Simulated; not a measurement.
# Layer-resolved density of states of honeycomb ZnO under 2H-ZrCl₂

The density of states of honeycomb ZnO under 2H-ZrCl₂, projected onto the atoms of each layer (PBE-D3(BJ), 18 × 18 k-points in the plane). Symbols along the top name the layers, the dashed line is the valence edge. The brightest or darkest 1 % of values share one colour.

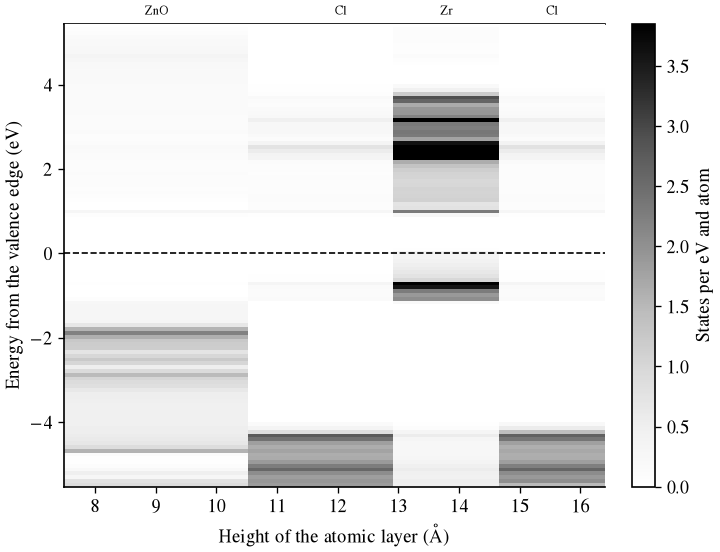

On this mesh of k-points the gap is 0.77 eV, and no layer has states in it. In the top 1 eV of the valence band the Zr layer at 13.8 Å has the most states per atom (1.39 per eV), in the lowest 1 eV of the conduction band the Zr layer at 13.8 Å (0.86). Both sheets share one cell in the plane, so at least one of them is strained.

Unless a measurement is named, the values are calculated.

Measured cost: 64 s on 2 threads of Intel Xeon at 2.50GHz (Skylake/Cascade Lake), shared host (SCF, bands and DOS, PBE-D3(BJ), ZrZnCl2O, 5 atoms, k-mesh 18×18×1, cutoff 420 eV).
